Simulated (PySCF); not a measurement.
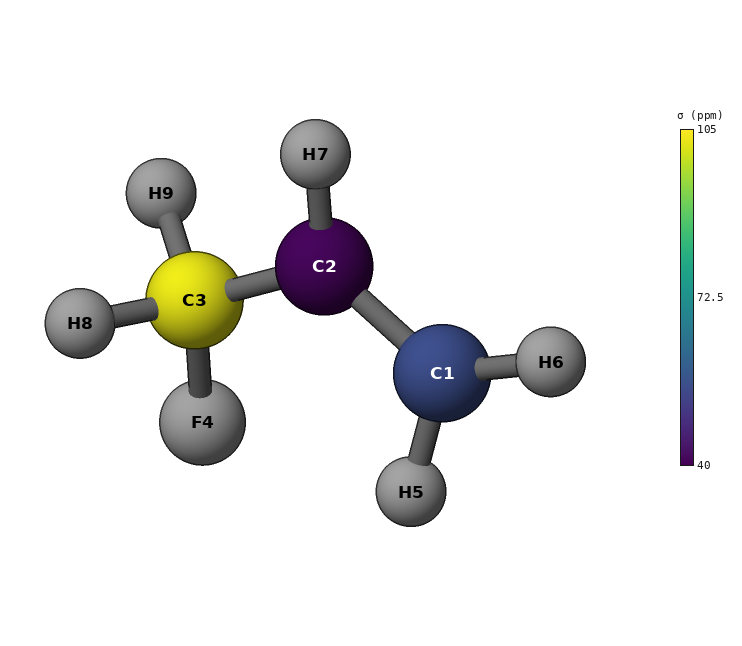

Atoms are coloured by their isotropic NMR shieldings (C only, the others grey). Geometry: a frame of a GFN2-xTB molecular-dynamics simulation, not a minimum. Method: GIAO PBE0/pcSseg-1 NMR shielding, non-relativistic, gas phase (PySCF 2.14.0).

List the isotropic NMR shieldings of the C atoms.

| atom | σ (ppm) |
| --- | --- |
| C1 | 55.3 |
| C2 | 41.0 |
| C3 | 102.7 |

Cost: the PBE0/pcSseg-1 NMR shielding run behind this (9 atoms in its input) took 9.2 s of wall time on one thread (processor not recorded).
